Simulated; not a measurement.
**CaCl3: structure types compared**

2 trial structures of CaCl3 are relaxed, then compared.

Method: DFT PBE, scalar-relativistic, plane waves, PAW.

### Step 1. The starting structure

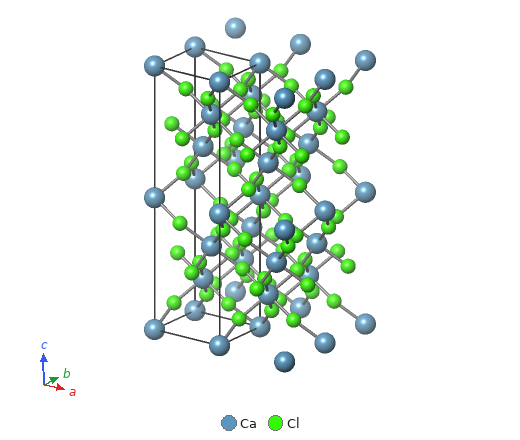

Start, viewed slightly off an axis; calcium blue, chlorine green. 2×2×1 cells are drawn. Atoms on the faces are drawn again on the opposite ones. The cell drawn here is the conventional one.

Structure file:

```cif
data_structure
_symmetry_space_group_name_H-M 'P 1'
_symmetry_Int_Tables_number 1
_cell_length_a 6.9637
_cell_length_b 6.9637
_cell_length_c 6.9637
_cell_angle_alpha 58.677
_cell_angle_beta 58.677
_cell_angle_gamma 58.677
_cell_volume 231.56
loop_
_atom_site_label
_atom_site_type_symbol
_atom_site_fract_x
_atom_site_fract_y
_atom_site_fract_z
_atom_site_occupancy
Ca1 Ca 0.50000 0.50000 0.50000 1
Ca2 Ca 0.00000 0.00000 0.00000 1
Cl1 Cl 0.17750 0.32250 0.75000 1
Cl2 Cl 0.75000 0.17750 0.32250 1
Cl3 Cl 0.32250 0.75000 0.17750 1
Cl4 Cl 0.82250 0.67750 0.25000 1
Cl5 Cl 0.25000 0.82250 0.67750 1
Cl6 Cl 0.67750 0.25000 0.82250 1
```

This is candidate A: AlF3 type (R-3c, No. 167).

### Step 2. A first look at the start (candidate A)

input.yaml

```yaml
crystal:
  lattice:
    - [3.4119952632, 1.9699163836, 5.7419916587]
    - [-3.4119952632, 1.9699163836, 5.7419916587]
    - [0.0, -3.9398327673, 5.7419916587]
  atoms:
    - { symbol: Ca, position: [0.5, 0.5, 0.5] }
    - { symbol: Ca, position: [0.0, 0.0, 0.0] }
    - { symbol: Cl, position: [0.1775, 0.3225, 0.75] }
    - { symbol: Cl, position: [0.75, 0.1775, 0.3225] }
    - { symbol: Cl, position: [0.3225, 0.75, 0.1775] }
    - { symbol: Cl, position: [0.8225, 0.6775, 0.25] }
    - { symbol: Cl, position: [0.25, 0.8225, 0.6775] }
    - { symbol: Cl, position: [0.6775, 0.25, 0.8225] }
basis:
  ecutwfc: 420
kpoints:
  mp_grid: { grid: [3, 3, 3] }
hamiltonian:
  xc: pbe
scf:
  occupations: { method: gaussian, width: 0.1 }
  lower_state_search: "off"
output:
  forces: true
  stress: true
  eigenvalues: true
```

Command:

```sh
> dft run input.yaml --threads 1 --pin off --max-ram 2560MiB --backend cpu --events-out ev --progress --plain --runs-dir out
```

Log (excerpt; [...] marks lines left out):

```text
[...]
SCF converged after 7 iterations
Free energy (F): -10120.876857 eV
[...]
E sigma→0 (E₀):  -10120.830353 eV
Entropy (-TS):   -0.093008 eV (-11.626 meV/atom)
Fermi energy:    0.503628 eV
[...]
--- Forces (eV/Å), atoms counted from 1 ---
  atom   1  Ca     0.00000000     0.00000000     0.00000000
  atom   2  Ca     0.00000000     0.00000000     0.00000000
  atom   3  Cl    -0.47879335     0.00000000     0.00000000
  atom   4  Cl     0.23939667    -0.41464720    -0.00000000
  atom   5  Cl     0.23939667     0.41464720     0.00000000
  atom   6  Cl     0.47879335     0.00000000     0.00000000
  atom   7  Cl    -0.23939667     0.41464720     0.00000000
  atom   8  Cl    -0.23939667    -0.41464720    -0.00000000
[...]
--- Stress (GPa, compression-positive) ---
        9.691337       0.000000       0.000000
        0.000000       9.691337      -0.000000
        0.000000      -0.000000       9.915107
  P = ⅓ Tr σ = 9.7659 GPa (97.659 kbar)
--- Band table (eV; the first three rows and the last of 6) ---
[...]
```

Run time: 3.2 s. Hardware: 1 thread of Arm Neoverse V2, shared host; peak memory 0.42 GiB.

From the probe: pressure 9.8 GPa, largest force 0.48 eV/Å, gap on this mesh none (metal). With stress or forces this large, a rough relaxation on a coarse mesh goes ahead of the careful one.

### Step 3. Coarse relaxation (candidate A)

Changes to input.yaml since step 2:

```diff
@@ -27 +27,6 @@
   eigenvalues: true
+relax:
+  adjacent_minimum: "off"
+  f_tol: 0.04
+  max_steps: 70
+  cell: { stress_tol: 0.4 }
```

Command:

```sh
> dft run input.yaml --threads 1 --pin off --max-ram 2560MiB --backend cpu --events-out ev --progress --plain --runs-dir out
```

Log:

```text
Warning: RAYON_NUM_THREADS=1 ignored (pool sized by the plan → 1); use --threads N
Engine: dft, aarch64-unknown-linux-gnu
Pseudopotentials: kind: paw
Pseudopotential: Ca, paw, valence charge 10, recommended cutoff 420 eV (normal), Ca.paw
Pseudopotential: Cl, paw, valence charge 7, recommended cutoff 420 eV (normal), Cl.paw
Functional definition: PBE
  parameter kappa = 0.804
  parameter beta = 0.06672455060314922
  exchange = pbe_x(kappa = kappa, mu = beta*pi^2/3)
  correlation = pbe_c(beta = beta)
Crystal: 8 atoms, lattice volume = 231.563 Å³
Basis set: ecut = 420 eV, 4549 PW (Γ), exchange–correlation on 96×96×96 points (8 copies of the dense FFT grid, shifted against one another)
Bands: 39, of which v1, the nominal top of the filled ones, is band 31 counted from 1 (30 counted from 0)
Symmetry: 12 space group operations
Space group: R-3c (ITA 167), of the structure as read, at distance tolerance 6.1e-5 Å
k-points: 6 of 27
Non-local potential: Ca, projectors of the file, l = 0: 3, l = 1: 2, l = 2: 2
Non-local potential: Cl, projectors of the file, l = 0: 2, l = 1: 2, l = 2: 2
PAW form: soft (Blöchl's): semilocal exchange-correlation on the pseudo side does not see the compensation charge
PAW one-centre angular grid: Ca, 110 points (default); XC on 64 Gauss nodes
PAW one-centre angular grid: Cl, 110 points (default); XC on 64 Gauss nodes
Initial density: superposition of atomic densities (neutral atoms: chi_scale 0, normalization atom), corrected by the library's trained network
Initial wavefunctions: pseudopotential atomic-orbital guess
Functional: x = pbe(κ = 0.804, μ = 0.2195149727645171), c = pbe(β = 0.06672455060314922)
SCF iter   1: F=—  HF=-10120.877507 eV  |F-HF|=—  |Δ(HF+E_count)|=         —  Δρ=2.07e-3  dr2=4.84e-3  ethr=1.77e-3  ⟨swp⟩=9.0  Hψ=1271  notcnv=0  defer=4
preconditioner: auto → LDOS  [metal: Δε(μ)=0.014 eV  Ē_g=13.705 eV  σ=0.100 eV  W_gap=0.08  n_scr=52 (ndim 8)  ℏωp=18.6 eV  f_vac=0.177  D(μ)=18.15/eV (n_scr^D=192)  β→1.0]
SCF iter   2: F=—  HF=-10120.877509 eV  |F-HF|=—  |Δ(HF+E_count)|=   1.89e-6  Δρ=8.62e-4  dr2=1.68e-3  ethr=7.81e-6  ⟨swp⟩=2.0  Hψ=450  notcnv=0  defer=5
SCF iter   3: F=—  HF=-10120.877025 eV  |F-HF|=—  |Δ(HF+E_count)|=   4.83e-4  Δρ=2.65e-4  dr2=1.97e-4  ethr=2.72e-6  ⟨swp⟩=3.0  Hψ=416  notcnv=0  defer=5
SCF iter   4: F=—  HF=-10120.877016 eV  |F-HF|=—  |Δ(HF+E_count)|=   9.11e-6  Δρ=1.33e-4  dr2=2.33e-5  ethr=3.18e-7  ⟨swp⟩=2.0  Hψ=363  notcnv=0  defer=5
SCF iter   5: F=—  HF=-10120.876856 eV  |F-HF|=—  |Δ(HF+E_count)|=   1.60e-4  Δρ=1.73e-5  dr2=8.21e-7  ethr=3.76e-8  ⟨swp⟩=2.0  Hψ=363  notcnv=0  defer=5
SCF iter   6: F=—  HF=-10120.876857 eV  |F-HF|=—  |Δ(HF+E_count)|=   4.89e-7  Δρ=7.59e-6  dr2=1.22e-7  ethr=1.61e-10  ⟨swp⟩=11.5  Hψ=1166  notcnv=0
SCF iter   7: F=-10120.876857 eV  HF=-10120.876857 eV  |F-HF|=3.03e-9  |Δ(HF+E_count)|=   5.79e-9  Δρ=1.37e-6  dr2=8.47e-9  ethr=1.61e-10  ⟨swp⟩=4.0  Hψ=763  notcnv=0
SCF 1 converged in 7 iterations: F = -10120.876857 eV  dr2 = 8.47e-9
relax step   1: F+E_penalty+E_count = -10120.87685659 eV  Δ(F+E_penalty+E_count) = +0.000e0 eV  max|allowed force component| = 4.788e-1 eV/Å  Δτ_max = 0.0000 Å  P = +9.766 GPa  Ω = 231.563 Å³  (7 SCF iters, dr2 threshold 1.00e-7 eV, accepted)
Crystal: 8 atoms, lattice volume = 265.705 Å³
Basis set: ecut = 420 eV, 5187 PW (Γ), exchange–correlation on 96×96×96 points (8 copies of the dense FFT grid, shifted against one another)
Initial density: handed on by an earlier stage of this run
Initial wavefunctions: those handed on with the density
iter 1 solved again at ethr=8.27e-4 eV; its pass at ethr=3.10e-3 eV (dr2=5.13e-1 eV) is discarded
SCF iter   1: F=—  HF=-10122.518850 eV  |F-HF|=—  |Δ(HF+E_count)|=         —  Δρ=8.00e-3  dr2=5.15e-1  ethr=8.27e-4  ⟨swp⟩=2.5  Hψ=1323  notcnv=0
preconditioner: auto → LDOS  [metal: Δε(μ)=0.007 eV  Ē_g=13.750 eV  σ=0.100 eV  W_gap=0.04  n_scr=52 (ndim 8)  ℏωp=17.3 eV  f_vac=0.230  D(μ)=23.86/eV (n_scr^D=294)  β→1.0]
SCF iter   2: F=—  HF=-10122.254591 eV  |F-HF|=—  |Δ(HF+E_count)|=   2.64e-1  Δρ=4.49e-3  dr2=3.45e-2  ethr=8.27e-4  ⟨swp⟩=3.7  Hψ=609  notcnv=0  defer=2
SCF iter   3: F=—  HF=-10122.272711 eV  |F-HF|=—  |Δ(HF+E_count)|=   1.81e-2  Δρ=1.57e-3  dr2=7.33e-3  ethr=5.56e-5  ⟨swp⟩=2.0  Hψ=487  notcnv=0  defer=11
SCF iter   4: F=—  HF=-10122.271399 eV  |F-HF|=—  |Δ(HF+E_count)|=   1.31e-3  Δρ=4.36e-4  dr2=7.85e-4  ethr=1.18e-5  ⟨swp⟩=2.0  Hψ=328  notcnv=0  defer=11
SCF iter   5: F=—  HF=-10122.270974 eV  |F-HF|=—  |Δ(HF+E_count)|=   4.25e-4  Δρ=1.22e-4  dr2=7.10e-5  ethr=1.27e-6  ⟨swp⟩=2.0  Hψ=377  notcnv=0  defer=11
SCF iter   6: F=—  HF=-10122.270956 eV  |F-HF|=—  |Δ(HF+E_count)|=   1.76e-5  Δρ=3.50e-5  dr2=3.95e-6  ethr=1.14e-7  ⟨swp⟩=2.0  Hψ=328  notcnv=0  defer=11
SCF iter   7: F=-10122.270957 eV  HF=-10122.270957 eV  |F-HF|=5.95e-10  |Δ(HF+E_count)|=   8.28e-7  Δρ=1.04e-5  dr2=2.67e-7  ethr=1.29e-9  ⟨swp⟩=10.3  Hψ=1165  notcnv=0
SCF 2 converged in 7 iterations: F = -10122.270957 eV  dr2 = 2.67e-7
relax step   2: F+E_penalty+E_count = -10122.27095699 eV  Δ(F+E_penalty+E_count) = -1.394e0 eV  max|allowed force component| = 1.659e-1 eV/Å  Δτ_max = 0.0439 Å  P = +3.247 GPa  Ω = 265.705 Å³  energy of the carried Pulay correction = -5.700e-4 eV  (7 SCF iters, dr2 threshold 8.00e-7 eV, accepted)
Crystal: 8 atoms, lattice volume = 286.773 Å³
Basis set: ecut = 420 eV, 5607 PW (Γ), exchange–correlation on 96×96×96 points (8 copies of the dense FFT grid, shifted against one another)
iter 1 solved again at ethr=2.20e-4 eV; its pass at ethr=3.10e-3 eV (dr2=1.36e-1 eV) is discarded
SCF iter   1: F=—  HF=-10122.618039 eV  |F-HF|=—  |Δ(HF+E_count)|=         —  Δρ=3.95e-3  dr2=1.41e-1  ethr=2.20e-4  ⟨swp⟩=2.2  Hψ=1130  notcnv=0
preconditioner: auto → LDOS  [metal: Δε(μ)=0.014 eV  Ē_g=13.418 eV  σ=0.100 eV  W_gap=0.08  n_scr=58 (ndim 8)  ℏωp=16.7 eV  f_vac=0.236  D(μ)=24.14/eV (n_scr^D=288)  β→1.0]
SCF iter   2: F=—  HF=-10122.547941 eV  |F-HF|=—  |Δ(HF+E_count)|=   7.01e-2  Δρ=2.37e-3  dr2=1.16e-2  ethr=2.20e-4  ⟨swp⟩=3.5  Hψ=510  notcnv=0
SCF iter   3: F=—  HF=-10122.550086 eV  |F-HF|=—  |Δ(HF+E_count)|=   2.14e-3  Δρ=7.88e-4  dr2=1.93e-3  ethr=1.88e-5  ⟨swp⟩=2.0  Hψ=482  notcnv=0  defer=2
SCF iter   4: F=—  HF=-10122.549786 eV  |F-HF|=—  |Δ(HF+E_count)|=   2.99e-4  Δρ=2.00e-4  dr2=2.27e-4  ethr=3.11e-6  ⟨swp⟩=2.0  Hψ=396  notcnv=0  defer=2
SCF iter   5: F=—  HF=-10122.549539 eV  |F-HF|=—  |Δ(HF+E_count)|=   2.47e-4  Δρ=7.18e-5  dr2=2.23e-5  ethr=3.66e-7  ⟨swp⟩=2.0  Hψ=376  notcnv=0  defer=2
SCF iter   6: F=—  HF=-10122.549532 eV  |F-HF|=—  |Δ(HF+E_count)|=   6.99e-6  Δρ=1.60e-5  dr2=9.42e-7  ethr=3.59e-8  ⟨swp⟩=2.0  Hψ=337  notcnv=0  defer=2
SCF iter   7: F=-10122.549532 eV  HF=-10122.549532 eV  |F-HF|=1.52e-8  |Δ(HF+E_count)|=   2.03e-7  Δρ=4.34e-6  dr2=5.92e-8  ethr=1.29e-9  ⟨swp⟩=7.8  Hψ=983  notcnv=0
SCF 3 converged in 7 iterations: F = -10122.549532 eV  dr2 = 5.92e-8
relax step   3: F+E_penalty+E_count = -10122.54953223 eV  Δ(F+E_penalty+E_count) = -2.786e-1 eV  max|allowed force component| = 2.994e-2 eV/Å  Δτ_max = 0.0239 Å  P = +0.914 GPa  Ω = 286.773 Å³  energy of the carried Pulay correction = -8.846e-4 eV  (7 SCF iters, dr2 threshold 8.00e-7 eV, accepted)
[... 11 lines left out ...]
relax step   4: F+E_penalty+E_count = -10122.58721863 eV  Δ(F+E_penalty+E_count) = -3.769e-2 eV  max|allowed force component| = 1.907e-2 eV/Å  Δτ_max = 0.0239 Å  P = +0.174 GPa  Ω = 297.899 Å³  energy of the carried Pulay correction = -1.041e-3 eV  (6 SCF iters, dr2 threshold 8.00e-7 eV, accepted)
[... 13 lines left out ...]
relax step   5: F+E_penalty+E_count = -10122.61106549 eV  Δ(F+E_penalty+E_count) = -2.385e-2 eV  max|allowed force component| = 3.572e-2 eV/Å  Δτ_max = 0.1136 Å  P = -0.177 GPa  Ω = 309.902 Å³  energy of the carried Pulay correction = -1.202e-3 eV  (8 SCF iters, accepted)
[... 13 lines left out ...]
relax step   6: F+E_penalty+E_count = -10122.62908318 eV  Δ(F+E_penalty+E_count) = -1.802e-2 eV  max|allowed force component| = 3.039e-2 eV/Å  Δτ_max = 0.1952 Å  P = -0.527 GPa  Ω = 323.802 Å³  energy of the carried Pulay correction = -1.381e-3 eV  (8 SCF iters, accepted)
[... 10 lines left out ...]
relax step   7: F+E_penalty+E_count = -10122.64208006 eV  Δ(F+E_penalty+E_count) = -1.300e-2 eV  max|allowed force component| = 2.185e-2 eV/Å  Δτ_max = 0.0306 Å  P = -0.340 GPa  Ω = 321.192 Å³  energy of the carried Pulay correction = -1.348e-3 eV  (5 SCF iters, dr2 threshold 7.94e-7 eV, accepted)
[... 13 lines left out ...]
relax step   8: F+E_penalty+E_count = -10122.66351125 eV  Δ(F+E_penalty+E_count) = -2.143e-2 eV  max|allowed force component| = 2.609e-3 eV/Å  Δτ_max = 0.1697 Å  P = -0.146 GPa  Ω = 319.252 Å³  energy of the carried Pulay correction = -1.323e-3 eV  (8 SCF iters, accepted)
Basis set: ecut = 420 eV, 6239 PW (Γ), exchange–correlation on 108×108×108 points (8 copies of the dense FFT grid, shifted against one another)
Initial wavefunctions: pseudopotential atomic-orbital guess (no wavefunctions were taken with the density)
iter 1 solved again at ethr=8.60e-7 eV; its pass at ethr=3.10e-3 eV (dr2=5.33e-4 eV) is discarded
SCF iter   1: F=—  HF=-10122.679409 eV  |F-HF|=—  |Δ(HF+E_count)|=         —  Δρ=4.19e-4  dr2=7.28e-5  ethr=8.60e-7  ⟨swp⟩=3.3  Hψ=1825  notcnv=0
preconditioner: auto → LDOS  [metal: Δε(μ)=0.088 eV  Ē_g=9.881 eV  σ=0.100 eV  W_gap=0.45  n_scr=58 (ndim 8)  ℏωp=14.1 eV  f_vac=0.280  D(μ)=17.07/eV (n_scr^D=168)  β→1.0]
SCF iter   2: F=—  HF=-10122.681511 eV  |F-HF|=—  |Δ(HF+E_count)|=   2.10e-3  Δρ=3.68e-5  dr2=2.40e-6  ethr=1.17e-7  ⟨swp⟩=2.0  Hψ=421  notcnv=0
SCF iter   3: F=—  HF=-10122.681417 eV  |F-HF|=—  |Δ(HF+E_count)|=   9.39e-5  Δρ=1.26e-5  dr2=3.75e-7  ethr=3.87e-9  ⟨swp⟩=2.2  Hψ=392  notcnv=0
SCF iter   4: F=—  HF=-10122.681417 eV  |F-HF|=—  |Δ(HF+E_count)|=   1.58e-7  Δρ=1.78e-6  dr2=8.38e-9  ethr=6.04e-10  ⟨swp⟩=2.0  Hψ=363  notcnv=0
SCF iter   5: F=-10122.681417 eV  HF=-10122.681417 eV  |F-HF|=3.17e-10  |Δ(HF+E_count)|=   2.33e-9  Δρ=4.30e-7  dr2=6.86e-10  ethr=8.26e-12  ⟨swp⟩=6.8  Hψ=920  notcnv=0
SCF 9 converged in 5 iterations: F = -10122.681417 eV  dr2 = 6.86e-10
relax step   9: F+E_penalty+E_count = -10122.68141679 eV  Δ(F+E_penalty+E_count) = -1.791e-2 eV  max|allowed force component| = 2.652e-3 eV/Å  Δτ_max = 0.0000 Å  P = -0.053 GPa  Ω = 319.252 Å³  stress off target by 1.66e-1 GPa  SCF on the basis re-selected at this cell (its energy is not comparable with the rows above)  (5 SCF iters)
basis re-selected at this cell: Δ(F+E_penalty+E_count) = -1.791e-2 eV, ΔP = +0.093 GPa vs the last step (what re-selecting the basis moved, of the pressure what is left beyond the Pulay correction that the steps carried, after the strain that the cell walked since its last selection, with what the two solves' SCF thresholds leave and, on support functions, any second-order correction that the steps lacked; it is no measure of the basis error at this ecutwfc). The dense FFT grid was sized anew with the basis: this SCF ran on 54×54×54 points, the steps before it on 48×48×48, so part of this shift can come from that change (see relax.cell in the input reference). This SCF's stress stands 1.66e-1 GPa from its target on what of the cell is left free (relax.cell.stress_tol is 4.00e-1 GPa) and its largest allowed force component is 2.65e-3 eV/Å (relax.f_tol is 4.00e-2 eV/Å): within both
SCF converged after 5 iterations
Free energy (F): -10122.681417 eV
Harris-Foulkes:  -10122.681417 eV  (|F-HF|=3.17e-10)
Internal energy: -10122.596033 eV  (E = F + TS)
E sigma→0 (E₀):  -10122.638725 eV
Entropy (-TS):   -0.085384 eV (-10.673 meV/atom)
Fermi energy:    -1.669754 eV
--- Per-component energies (eV) ---
  E_band       = -666.973973
  E_kinetic    = 1516.512030
  E_local      = -4544.296359  (includes V_loc(G=0)·N_el)
  E_nonlocal   = 297.832691
  E_hartree    = 1620.788870
  E_xc         = -913.466052
  E_vxc        = -1069.019045  (∫ρ·V_xc dr)
  E_paw        = -5671.835416  (= ΣΔE_a)
  E_vpaw       = -109.580282  (= ΣTr[D̂ρ^β])
  E_aug_tail   = 0.000530  (compensation charges beyond the density's cutoff)
  E_ewald      = -2428.132326
  E_smearing   = -0.085384  (= −TS)
  E_closure    = 0.000000  (closes the sum)
  Σ components = -10122.681417   (vs F -10122.681417, Δ=0.00e0)
--- Forces (eV/Å), atoms counted from 1 ---
  atom   1  Ca     0.00000000     0.00000000     0.00000000
  atom   2  Ca     0.00000000    -0.00000000    -0.00000000
  atom   3  Cl     0.00265246    -0.00000000     0.00000000
  atom   4  Cl    -0.00132623     0.00229709     0.00000000
  atom   5  Cl    -0.00132623    -0.00229709    -0.00000000
  atom   6  Cl    -0.00265246     0.00000000    -0.00000000
  atom   7  Cl     0.00132623    -0.00229709    -0.00000000
  atom   8  Cl     0.00132623     0.00229709     0.00000000
  max |Σ_I F_I| component: 4.34e-19 eV/Å
--- Stress (GPa, compression-positive) ---
       -0.162526      -0.000000       0.000000
       -0.000000      -0.162526      -0.000000
        0.000000      -0.000000       0.165617
  P = ⅓ Tr σ = -0.0531 GPa (-0.531 kbar)
--- Band table (eV; the first three rows and the last of 6) ---
  k-point 0: bands = ["-39.8202", "-39.8197", "-20.8858", "-20.8858", "-20.8849", "-20.8574", "-20.8574", "-20.8494", "-14.5049", "-14.2044", "-14.1888", "-14.1888", "-14.1186", "-14.1186", "-4.1386", "-3.2663", "-3.0255", "-3.0255", "-3.0214", "-3.0214", "-3.0002", "-2.8519", "-2.8519", "-2.1110", "-2.1110", "-2.0100", "-1.8278", "-1.7430", "-1.7430", "-1.5377", "-1.5377", "-1.5371", "4.2289", "4.3876", "4.3876", "4.6964", "5.3565", "5.3565", "5.8821"]
  k-point 1: bands = ["-39.8201", "-39.8199", "-20.8788", "-20.8787", "-20.8761", "-20.8647", "-20.8646", "-20.8583", "-14.4150", "-14.2360", "-14.1906", "-14.1844", "-14.1716", "-14.1365", "-3.8169", "-3.2837", "-3.0799", "-3.0010", "-2.9494", "-2.9294", "-2.7849", "-2.7322", "-2.6741", "-2.3425", "-2.2025", "-2.1285", "-2.0279", "-2.0140", "-1.7796", "-1.7541", "-1.7332", "-1.6298", "4.6093", "4.7194", "4.7608", "5.3395", "5.4676", "5.4789", "5.4902"]
  k-point 2: bands = ["-39.8201", "-39.8199", "-20.8860", "-20.8855", "-20.8786", "-20.8620", "-20.8572", "-20.8516", "-14.4248", "-14.2623", "-14.1874", "-14.1735", "-14.1647", "-14.1207", "-3.8570", "-3.3248", "-3.0639", "-2.9951", "-2.9452", "-2.8955", "-2.8255", "-2.6111", "-2.5510", "-2.3320", "-2.2037", "-2.1609", "-2.0389", "-2.0086", "-1.9030", "-1.8747", "-1.7636", "-1.5392", "4.3906", "4.8981", "4.9830", "5.2998", "5.3436", "5.3614", "5.3860"]
  k-point 5: bands = ["-39.8200", "-39.8200", "-20.8861", "-20.8790", "-20.8775", "-20.8643", "-20.8602", "-20.8541", "-14.3480", "-14.3464", "-14.1829", "-14.1698", "-14.1498", "-14.1383", "-3.6104", "-3.5815", "-3.0247", "-2.9809", "-2.8659", "-2.8517", "-2.7764", "-2.6760", "-2.5242", "-2.3134", "-2.2311", "-2.2273", "-2.0991", "-2.0805", "-1.9524", "-1.8210", "-1.7515", "-1.6322", "4.7511", "4.9711", "5.0011", "5.2826", "5.3663", "5.4206", "5.4452"]
--- Relaxed structure (8 steps of the walk, 8 accepted, 1 SCFs on fresh bases) ---
  F+E_penalty+E_count = -10122.68141679 eV   max|allowed force component| = 2.652e-3 eV/Å   (the final SCF, on the basis selected at the relaxed cell)
  cell:  # Å, volume = 319.2523 Å³
    - [3.7072718487318275, 2.1403943998049786, 6.705552768781178]
    - [-3.7072718487318275, 2.1403943998049786, 6.705552768781178]
    - [-9.177159141229473e-34, -4.280788799668347, 6.705552768762539]
  atoms:
    - { symbol: Ca, position: [0.49999999999999994, 0.49999999999999994, 0.5] }
    - { symbol: Ca, position: [1.7283803326638938e-18, -1.067924580445135e-18, -6.604557522232074e-19] }
    - { symbol: Cl, position: [0.2456775297926547, 0.25432247020734555, 0.7500000000000002] }
    - { symbol: Cl, position: [0.75, 0.24567752979265461, 0.25432247020734544] }
    - { symbol: Cl, position: [0.25432247020734544, 0.75, 0.24567752979265461] }
    - { symbol: Cl, position: [0.7543224702073453, 0.7456775297926544, 0.24999999999999994] }
    - { symbol: Cl, position: [0.25, 0.7543224702073454, 0.7456775297926546] }
    - { symbol: Cl, position: [0.7456775297926543, 0.24999999999999983, 0.7543224702073454] }
```

It took 31 s on 1 thread of Arm Neoverse V2, shared host; peak memory 0.49 GiB.

Step by step:

```
step  E - E(step 1) (eV/cell)  largest force component (eV/Å)  pressure (GPa)  volume (Å³)
   1                   0.0000                          0.4788            9.77       231.56
   2                  -1.3941                          0.1659            3.25       265.70
   3                  -1.6727                          0.0299            0.91       286.77
   4                  -1.7104                          0.0191            0.17       297.90
   5                  -1.7342                          0.0357           -0.18       309.90
   6                  -1.7522                          0.0304           -0.53       323.80
   7                  -1.7652                          0.0219           -0.34       321.19
   8                  -1.7867                          0.0026           -0.15       319.25
   9                  -1.8046                          0.0027           -0.05       319.25
```

Step 1 is the start. Step 9 repeats the geometry before it on a plane-wave basis chosen anew for that cell, so its energy need not be comparable with the rows above.

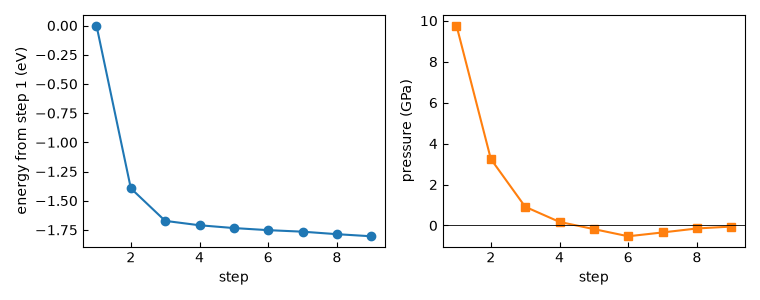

Energy and pressure along the relaxation.

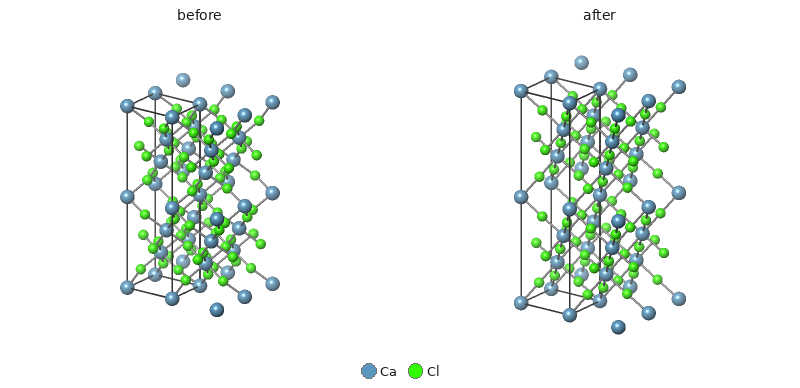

Before and after, at one scale.

Lengths and angles in the start's conventional setting:

|  | before | after | change |
| --- | --- | --- | --- |
| a (Å) | 6.824 | 7.415 | +8.7 % |
| b (Å) | 6.824 | 7.415 | +8.7 % |
| c (Å) | 17.226 | 20.117 | +16.8 % |
| volume (Å³/atom) | 28.95 | 39.91 | +37.9 % |
| shortest distance (Å) | 2.487 | 2.719 | +9.3 % |
| space group (0.01 Å) | R-3c | R-3c | same |

Forces and stress were held to the start's 12 operations: a distortion of lower symmetry was not tested.

[end of part 1 of 4]
